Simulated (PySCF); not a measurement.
**C₅H₈N₂OSi: density, localisation and related maps**

The calculation's input:

```
{"job": {"kind": "nmr", "xc": "PBE0", "basis": "pcSseg-1"}, "charge": 0, "multiplicity": 1}
C     -2.525347    -1.368457    -0.355796
C     -1.318352    -0.941841    -0.670074
C     -0.592248     0.154324     0.064244
N      0.566178    -0.435364     0.674872
C      0.619919    -0.649858     1.905023
O     -0.169637     1.131928    -0.830051
Si     1.359754     1.278986    -1.361756
C      2.518754     1.698926     0.050235
N      3.209233     1.962349     0.925767
H     -3.004477    -2.161128    -0.904224
H     -3.085156    -0.943451     0.461210
H     -0.754597    -1.362160    -1.489447
H     -1.264540     0.633382     0.799660
H      1.519135    -1.092901     2.305387
H     -0.186889    -0.417733     2.605601
H      1.192823     2.450005    -2.209932
H      1.908450     0.075026    -1.980628
```

Command:

```sh
OMP_NUM_THREADS=1 python probes_run.py task.json out
```

Geometry: GFN2-xTB.

Method: PBE0/pcSseg-1, SCF density, gas phase, non-relativistic (PySCF 2.14.0).

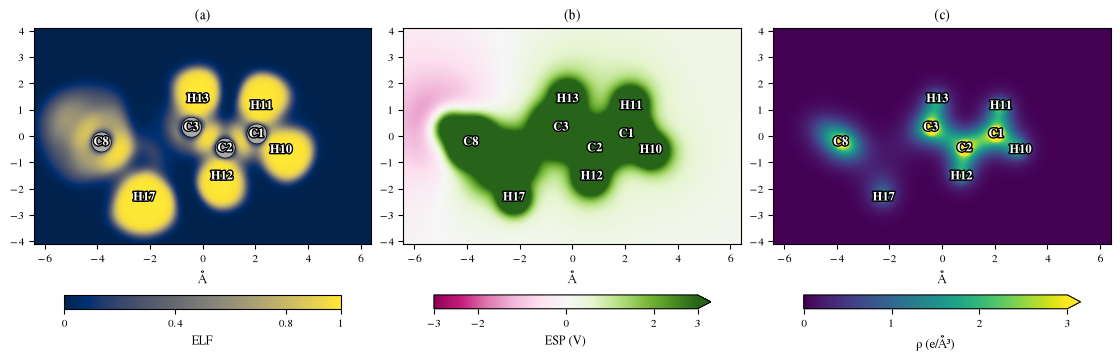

Figure 1. (a) ELF; (b) electrostatic potential; (c) electron density on the plane of atoms C3, C2 and H12. Grey discs cover the atomic cores in the ELF map.

What do the fields say about this system?

Answer.
- The plane passes through C and H nuclei.
- C–C (1.32 Å): ρ at the midpoint is about 2.3 e/Å³; the ELF peaks at about 0.90 between the atoms; a multiple bond.
- C–H (1.08 Å): the density is about 2 e/Å³ at the midpoint; the ELF climbs to about 1 towards the hydrogen, as it does in any bond to H (an ordinary covalent bond to hydrogen).
- In this plane, outside the dense part of the molecule, the potential is most negative (−1.4 V) near N9, which lies off the plane.

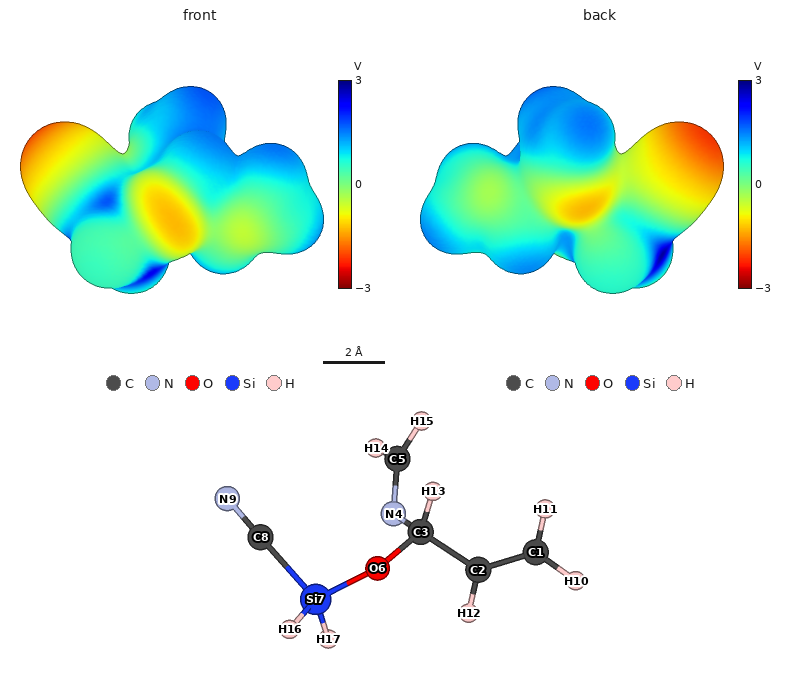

Figure 2. The molecular electrostatic potential painted on the density surface at 0.004 e/bohr³, seen from the front and from behind; the colour scale runs from red (negative) to blue (positive). The bare structure is drawn below in the same view.

Which sites attract a positive test charge, and which a negative one?

Answer. A positive charge is drawn to the negative regions and a negative charge to the positive ones. The most negative region (about −2.1 V) lies over N9, the most positive (about +2.4 V) over Si7. N9 is a likely acceptor of a hydrogen bond.

The PBE0/pcSseg-1 NMR shielding run behind this (17 atoms in its input) took 84 s on one thread of Arm Neoverse N1, with a peak memory of 0.91 GiB. The host was shared, so the time is rough.
